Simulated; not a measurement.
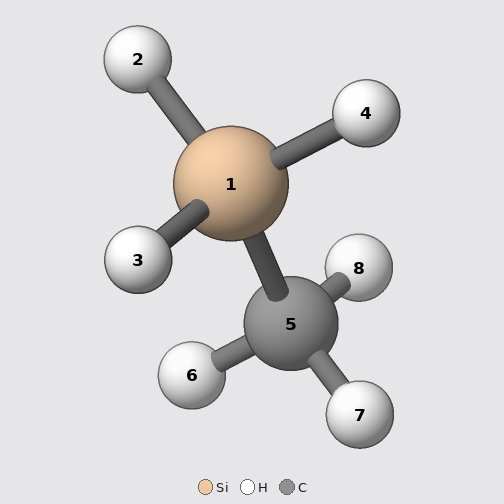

Numbered structure. Computed geometry: PBE0-D4/def2-TZVP optimisation. No frequency run is at hand to confirm it as a minimum.

Give these bond angles: H2–Si1–H3, H2–Si1–C5, Si1–C5–H6, H6–C5–H7.

```
    angle  degrees
H2–Si1–H3    108.2
H2–Si1–C5    110.7
Si1–C5–H6    110.8
 H6–C5–H7    108.1
```

The PBE0-D4/def2-TZVP relaxation behind this (8 atoms in its input) took 2.1 s on 8 threads of Arm Neoverse V1. The host was shared, so the time is rough. The program was a development build.
